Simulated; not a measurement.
**Shell filling in a hard-walled sphere of radius 1.71 bohr*, with a point charge of +1 at the centre, N = 1 to 10**

Aim: add electrons one at a time to a hard-walled sphere of radius 1.71 bohr*, with a point charge of +1 at the centre, try the lowest free levels for each, keep the configuration of least energy, and see where shells close.

The numbers are computed with a radial solver (version 2): non-relativistic spin-polarised Kohn-Sham, LDA (Slater exchange, Perdew-Wang correlation), spherically averaged shells.

## (1) The system

```
well                     : a hard-walled sphere of radius 1.71 bohr*, with a point charge of +1 at the centre
functional               : LDA (Slater exchange, Perdew-Wang correlation)
levels                   : named by radial order: 1s, 1p, 1d, 2s, 1f and so on
units                    : effective atomic units, hartree* and bohr*
configuration carried in : none
```

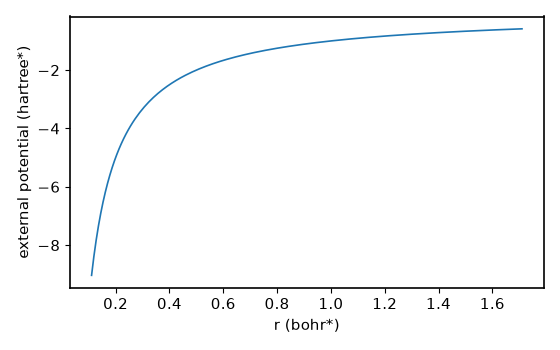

The external potential that the electrons feel; the hard wall stands at the right edge.

The runs follow, count by count.

## (2) Electron number 1

Trying: add 1s up. The run's settings:

```ini
kind = hard wall
xc = PW
radius = 1.71  # bohr
z = 1  # e
electrons = 1
background = 0  # e
configuration = 1s(up 1, down 0)
```

Launch:

```console
$ python run_model.py task.json out
```

task.json names the series; the program runs every candidate in turn, and a move starts from the lowest state found so far. In the records, mag is the spin moment and err the last SCF error; their hartree and bohr are effective units.

Results of the run (chosen fields of its result record, rounded):

```text
{
  "status": "converged",
  "energy_total [hartree]": 0.183228321,
  "energy_kinetic [hartree]": 1.836544,
  "energy_external [hartree]": -1.708765,
  "energy_hartree [hartree]": 0.589506,
  "energy_xc [hartree]": -0.5340574,
  "energy_background [hartree]": 0.0,
  "orbitals [level, occupation, hartree, mean radius in bohr]": [
    ["1s up", 1, 0.600751, 0.760659]
  ],
  "r2_mean [bohr^2]": 0.6786531,
  "mag [bohr magneton]": 1,
  "err": 1.5e-09
}
```

The series goes on from 1s(up 1, down 0).

## (3) N = 2

Trying: add 1s down. The run's settings:

```ini
kind = hard wall
xc = PW
radius = 1.71  # bohr
z = 1  # e
electrons = 2
background = 0  # e
configuration = 1s2
```

Results of the run (chosen fields of its result record, rounded):

```text
{
  "status": "converged",
  "energy_total [hartree]": 1.45770637,
  "energy_kinetic [hartree]": 3.53298,
  "energy_external [hartree]": -3.246024,
  "energy_hartree [hartree]": 2.260186,
  "energy_xc [hartree]": -1.089436,
  "energy_background [hartree]": 0.0,
  "orbitals [level, occupation, hartree, mean radius in bohr]": [
    ["1s up", 1, 1.68973, 0.791954],
    ["1s down", 1, 1.68973, 0.791954]
  ],
  "r2_mean [bohr^2]": 0.7289518,
  "mag [bohr magneton]": 0,
  "err": 5.4e-10,
  "alpha [bohr^3]": 0.4063186
}
```

Trying: add 1p up. Changed: configuration = 1s(up 1, down 0) 1p(up 1, down 0).

Result:

```text
{
  "status": "converged",
  "energy_total [hartree]": 3.33634524,
  "energy_kinetic [hartree]": 5.249926,
  "energy_external [hartree]": -2.762767,
  "energy_hartree [hartree]": 2.009371,
  "energy_xc [hartree]": -1.160185,
  "energy_background [hartree]": 0.0,
  "orbitals [level, occupation, hartree, mean radius in bohr]": [
    ["1s up", 1, 1.44264, 0.780994],
    ["1p up", 1, 3.52907, 0.994335]
  ],
  "r2_mean [bohr^2]": 0.8871085,
  "mag [bohr magneton]": 2,
  "err": 1.1e-09
}
```

| candidate | configuration | above the lowest (hartree*) |
| --- | --- | --- |
| add 1s down | 1s2 | lowest |
| add 1p up | 1s(up 1, down 0) 1p(up 1, down 0) | 1.88 |

Kept: 1s2.

From the same record, its empty bound levels (hartree) and its density (bohr, e/bohr³):

```text
empty: [["1p up", 3.723], ["1d up", 6.0064], ["2s up", 6.3875], ["1p down", 3.723], ["1d down", 6.0064], ["2s down", 6.3875]]
r: [0.03415, 0.12, 0.2059, 0.2917, 0.3776, 0.4634, 0.5493, 0.6351, 0.721, 0.8068, 0.8927, 0.9785, 1.064, 1.15, 1.236, 1.322, 1.408, 1.494, 1.58, 1.665]
n: [1.516, 1.275, 1.071, 0.8978, 0.7501, 0.6239, 0.5154, 0.4219, 0.3412, 0.2718, 0.2122, 0.1617, 0.1196, 0.08483, 0.05709, 0.03573, 0.0201, 0.009491, 0.003152, 0.0003484]
```

## (4) N = 3

Trying: add 1p up. The run's settings:

```ini
kind = hard wall
xc = PW
radius = 1.71  # bohr
z = 1  # e
electrons = 3
background = 0  # e
configuration = 1s2 1p(up 1, down 0)
```

Results of the run (chosen fields of its result record, rounded):

```text
{
  "status": "converged",
  "energy_total [hartree]": 5.54291784,
  "energy_kinetic [hartree]": 6.939355,
  "energy_external [hartree]": -4.252908,
  "energy_hartree [hartree]": 4.585339,
  "energy_xc [hartree]": -1.728869,
  "energy_background [hartree]": 0.0,
  "orbitals [level, occupation, hartree, mean radius in bohr]": [
    ["1s up", 1, 2.51219, 0.810292],
    ["1p up", 1, 4.45908, 1.00899],
    ["1s down", 1, 2.61709, 0.806358]
  ],
  "r2_mean [bohr^2]": 0.8678023,
  "mag [bohr magneton]": 1,
  "err": 1.4e-09
}
```

Trying: add 1d up. Changed: configuration = 1s2 1d(up 1, down 0).

Result:

```text
{
  "status": "converged",
  "energy_total [hartree]": 7.78213812,
  "energy_kinetic [hartree]": 9.176674,
  "energy_external [hartree]": -4.137245,
  "energy_hartree [hartree]": 4.423965,
  "energy_xc [hartree]": -1.681256,
  "energy_background [hartree]": 0.0,
  "orbitals [level, occupation, hartree, mean radius in bohr]": [
    ["1s up", 1, 2.46764, 0.808681],
    ["1d up", 1, 6.66034, 1.10866],
    ["1s down", 1, 2.55323, 0.801188]
  ],
  "r2_mean [bohr^2]": 0.929134,
  "mag [bohr magneton]": 1,
  "err": 7.4e-10
}
```

| candidate | configuration | above the lowest (hartree*) |
| --- | --- | --- |
| add 1p up | 1s2 1p(up 1, down 0) | lowest |
| add 1d up | 1s2 1d(up 1, down 0) | 2.24 |

Kept: 1s2 1p(up 1, down 0).

## (5) 4 electrons

Trying: add 1p up. The run's settings:

```ini
kind = hard wall
xc = PW
radius = 1.71  # bohr
z = 1  # e
electrons = 4
background = 0  # e
configuration = 1s2 1p(up 2, down 0)
```

Results of the run (chosen fields of its result record, rounded):

```text
{
  "status": "converged",
  "energy_total [hartree]": 10.3881463,
  "energy_kinetic [hartree]": 10.36505,
  "energy_external [hartree]": -5.249073,
  "energy_hartree [hartree]": 7.754865,
  "energy_xc [hartree]": -2.482695,
  "energy_background [hartree]": 0.0,
  "orbitals [level, occupation, hartree, mean radius in bohr]": [
    ["1s up", 1, 3.35706, 0.825694],
    ["1p up", 2, 5.23473, 1.01734],
    ["1s down", 1, 3.53611, 0.820037]
  ],
  "r2_mean [bohr^2]": 0.9440574,
  "mag [bohr magneton]": 2,
  "err": 2e-09
}
```

Trying: add 1p down. Changed: configuration = 1s2 1p(up 1, down 1).

Result:

```text
{
  "status": "converged",
  "energy_total [hartree]": 10.4865851,
  "energy_kinetic [hartree]": 10.36331,
  "energy_external [hartree]": -5.244503,
  "energy_hartree [hartree]": 7.750666,
  "energy_xc [hartree]": -2.382885,
  "energy_background [hartree]": 0.0,
  "orbitals [level, occupation, hartree, mean radius in bohr]": [
    ["1s up", 1, 3.43104, 0.823725],
    ["1p up", 1, 5.31661, 1.0175],
    ["1s down", 1, 3.43104, 0.823725],
    ["1p down", 1, 5.31661, 1.0175]
  ],
  "r2_mean [bohr^2]": 0.9449848,
  "mag [bohr magneton]": 0,
  "err": 4.6e-12
}
```

Trying: add 1d up. Changed: configuration = 1s2 1p(up 1, down 0) 1d(up 1, down 0).

Result:

```text
{
  "status": "converged",
  "energy_total [hartree]": 12.5910197,
  "energy_kinetic [hartree]": 12.6004,
  "energy_external [hartree]": -5.140387,
  "energy_hartree [hartree]": 7.568532,
  "energy_xc [hartree]": -2.437522,
  "energy_background [hartree]": 0.0,
  "orbitals [level, occupation, hartree, mean radius in bohr]": [
    ["1s up", 1, 3.31327, 0.823588],
    ["1p up", 1, 5.19974, 1.01685],
    ["1d up", 1, 7.4037, 1.11346],
    ["1s down", 1, 3.4768, 0.81501]
  ],
  "r2_mean [bohr^2]": 0.9880966,
  "mag [bohr magneton]": 2,
  "err": 1.7e-09
}
```

Trying: move 1p up to 1p down: the same state as a run above.

| candidate | configuration | above the lowest (hartree*) |
| --- | --- | --- |
| add 1p up | 1s2 1p(up 2, down 0) | lowest |
| add 1p down | 1s2 1p(up 1, down 1) | 0.0984 |
| add 1d up | 1s2 1p(up 1, down 0) 1d(up 1, down 0) | 2.20 |
| move 1p up to 1p down | 1s2 1p(up 1, down 1) | 0.0984 |

Lowest: 1s2 1p(up 2, down 0).

From the same record, its empty bound levels (hartree) and its density (bohr, e/bohr³):

```text
empty: [["1d up", 7.4365], ["2s up", 8.0081], ["1f up", 10.075], ["1p down", 5.4369], ["1d down", 7.6391], ["2s down", 8.1444], ["1f down", 10.272]]
r: [0.03887, 0.1245, 0.2101, 0.2957, 0.3813, 0.4669, 0.5525, 0.6381, 0.7238, 0.8094, 0.895, 0.9806, 1.066, 1.152, 1.237, 1.323, 1.409, 1.494, 1.58, 1.665]
n: [1.287, 1.103, 0.9647, 0.8612, 0.7829, 0.7213, 0.6692, 0.6205, 0.5706, 0.5165, 0.4568, 0.3916, 0.3228, 0.2526, 0.186, 0.1253, 0.07481, 0.03726, 0.01277, 0.001434]
```

## (6) N = 5

Trying: add 1p up. The run's settings:

```ini
kind = hard wall
xc = PW
radius = 1.71  # bohr
z = 1  # e
electrons = 5
background = 0  # e
configuration = 1s2 1p(up 3, down 0)
```

Results of the run (chosen fields of its result record, rounded):

```text
{
  "status": "converged",
  "energy_total [hartree]": 16.0165763,
  "energy_kinetic [hartree]": 13.81359,
  "energy_external [hartree]": -6.232141,
  "energy_hartree [hartree]": 11.75316,
  "energy_xc [hartree]": -3.318035,
  "energy_background [hartree]": 0.0,
  "orbitals [level, occupation, hartree, mean radius in bohr]": [
    ["1s up", 1, 4.20655, 0.839805],
    ["1p up", 3, 6.02339, 1.02513],
    ["1s down", 1, 4.44466, 0.833177]
  ],
  "r2_mean [bohr^2]": 0.9952695,
  "mag [bohr magneton]": 3,
  "err": 1.2e-11
}
```

Trying: add 1p down. Changed: configuration = 1s2 1p(up 2, down 1).

Result:

```text
{
  "status": "converged",
  "energy_total [hartree]": 16.1870332,
  "energy_kinetic [hartree]": 13.81263,
  "energy_external [hartree]": -6.225916,
  "energy_hartree [hartree]": 11.7459,
  "energy_xc [hartree]": -3.14558,
  "energy_background [hartree]": 0.0,
  "orbitals [level, occupation, hartree, mean radius in bohr]": [
    ["1s up", 1, 4.26553, 0.838515],
    ["1p up", 2, 6.0873, 1.02537],
    ["1s down", 1, 4.34074, 0.836639],
    ["1p down", 1, 6.16978, 1.02554]
  ],
  "r2_mean [bohr^2]": 0.9964133,
  "mag [bohr magneton]": 1,
  "err": 1.2e-09
}
```

Trying: add 1d up. Changed: configuration = 1s2 1p(up 2, down 0) 1d(up 1, down 0).

Result:

```text
{
  "status": "converged",
  "energy_total [hartree]": 18.1855986,
  "energy_kinetic [hartree]": 16.04492,
  "energy_external [hartree]": -6.129625,
  "energy_hartree [hartree]": 11.54533,
  "energy_xc [hartree]": -3.275034,
  "energy_background [hartree]": 0.0,
  "orbitals [level, occupation, hartree, mean radius in bohr]": [
    ["1s up", 1, 4.16426, 0.837475],
    ["1p up", 2, 5.99062, 1.02439],
    ["1d up", 1, 8.16125, 1.11823],
    ["1s down", 1, 4.38952, 0.82832]
  ],
  "r2_mean [bohr^2]": 1.029037,
  "mag [bohr magneton]": 3,
  "err": 1.2e-11
}
```

Trying: move 1p up to 1p down: the same state as a run above.

| candidate | configuration | above the lowest (hartree*) |
| --- | --- | --- |
| add 1p up | 1s2 1p(up 3, down 0) | lowest |
| add 1p down | 1s2 1p(up 2, down 1) | 0.170 |
| add 1d up | 1s2 1p(up 2, down 0) 1d(up 1, down 0) | 2.17 |
| move 1p up to 1p down | 1s2 1p(up 2, down 1) | 0.170 |

Kept: 1s2 1p(up 3, down 0).

## (7) N = 6

Trying: add 1p down. The run's settings:

```ini
kind = hard wall
xc = PW
radius = 1.71  # bohr
z = 1  # e
electrons = 6
background = 0  # e
configuration = 1s2 1p(up 3, down 1)
```

Results of the run (chosen fields of its result record, rounded):

```text
{
  "status": "converged",
  "energy_total [hartree]": 22.6650324,
  "energy_kinetic [hartree]": 17.29059,
  "energy_external [hartree]": -7.195387,
  "energy_hartree [hartree]": 16.55732,
  "energy_xc [hartree]": -3.98749,
  "energy_background [hartree]": 0.0,
  "orbitals [level, occupation, hartree, mean radius in bohr]": [
    ["1s up", 1, 5.10462, 0.852123],
    ["1p up", 3, 6.86991, 1.03275],
    ["1s down", 1, 5.24069, 0.849072],
    ["1p down", 1, 7.01738, 1.03315]
  ],
  "r2_mean [bohr^2]": 1.034944,
  "mag [bohr magneton]": 2,
  "err": 1.8e-09
}
```

Trying: add 1d up. Changed: configuration = 1s2 1p(up 3, down 0) 1d(up 1, down 0).

Result:

```text
{
  "status": "converged",
  "energy_total [hartree]": 24.5737471,
  "energy_kinetic [hartree]": 19.51574,
  "energy_external [hartree]": -7.105378,
  "energy_hartree [hartree]": 16.3409,
  "energy_xc [hartree]": -4.177516,
  "energy_background [hartree]": 0.0,
  "orbitals [level, occupation, hartree, mean radius in bohr]": [
    ["1s up", 1, 5.0146, 0.85064],
    ["1p up", 3, 6.78607, 1.03166],
    ["1d up", 1, 8.92516, 1.1229],
    ["1s down", 1, 5.2916, 0.841139]
  ],
  "r2_mean [bohr^2]": 1.060777,
  "mag [bohr magneton]": 4,
  "err": 1.8e-11
}
```

Trying: add 1d down. Changed: configuration = 1s2 1p(up 3, down 0) 1d(up 0, down 1).

Result:

```text
{
  "status": "converged",
  "energy_total [hartree]": 24.7975791,
  "energy_kinetic [hartree]": 19.51378,
  "energy_external [hartree]": -7.098947,
  "energy_hartree [hartree]": 16.33463,
  "energy_xc [hartree]": -3.951878,
  "energy_background [hartree]": 0.0,
  "orbitals [level, occupation, hartree, mean radius in bohr]": [
    ["1s up", 1, 5.05397, 0.847512],
    ["1p up", 3, 6.83801, 1.03065],
    ["1s down", 1, 5.20619, 0.847923],
    ["1d down", 1, 9.1195, 1.1248]
  ],
  "r2_mean [bohr^2]": 1.06155,
  "mag [bohr magneton]": 2,
  "err": 1.8e-09
}
```

Trying: move 1p up to 1p down. Changed: configuration = 1s2 1p(up 2, down 2).

Result:

```text
{
  "status": "converged",
  "energy_total [hartree]": 22.7379556,
  "energy_kinetic [hartree]": 17.29093,
  "energy_external [hartree]": -7.19343,
  "energy_hartree [hartree]": 16.55431,
  "energy_xc [hartree]": -3.913852,
  "energy_background [hartree]": 0.0,
  "orbitals [level, occupation, hartree, mean radius in bohr]": [
    ["1s up", 1, 5.16513, 0.850886],
    ["1p up", 2, 6.935, 1.03299],
    ["1s down", 1, 5.16513, 0.850886],
    ["1p down", 2, 6.935, 1.03299]
  ],
  "r2_mean [bohr^2]": 1.035302,
  "mag [bohr magneton]": 0,
  "err": 1.2e-11
}
```

| candidate | configuration | above the lowest (hartree*) |
| --- | --- | --- |
| add 1p down | 1s2 1p(up 3, down 1) | lowest |
| add 1d up | 1s2 1p(up 3, down 0) 1d(up 1, down 0) | 1.91 |
| add 1d down | 1s2 1p(up 3, down 0) 1d(up 0, down 1) | 2.13 |
| move 1p up to 1p down | 1s2 1p(up 2, down 2) | 0.0729 |

The series goes on from 1s2 1p(up 3, down 1).

From the same record, its empty bound levels (hartree) and its density (bohr, e/bohr³):

```text
empty: [["1d up", 9.0043], ["2s up", 9.7102], ["1f up", 11.593], ["1d down", 9.1501], ["2s down", 9.8119], ["1f down", 11.735]]
r: [0.04069, 0.1262, 0.2117, 0.2972, 0.3828, 0.4683, 0.5538, 0.6393, 0.7248, 0.8104, 0.8959, 0.9814, 1.067, 1.152, 1.238, 1.323, 1.409, 1.494, 1.58, 1.666]
n: [1.111, 0.9702, 0.8815, 0.8311, 0.8067, 0.7974, 0.7933, 0.7862, 0.7689, 0.7362, 0.6851, 0.6149, 0.528, 0.4298, 0.3258, 0.2266, 0.1385, 0.07023, 0.02438, 0.002631]
```

(Part 1 of 2 ends here.)
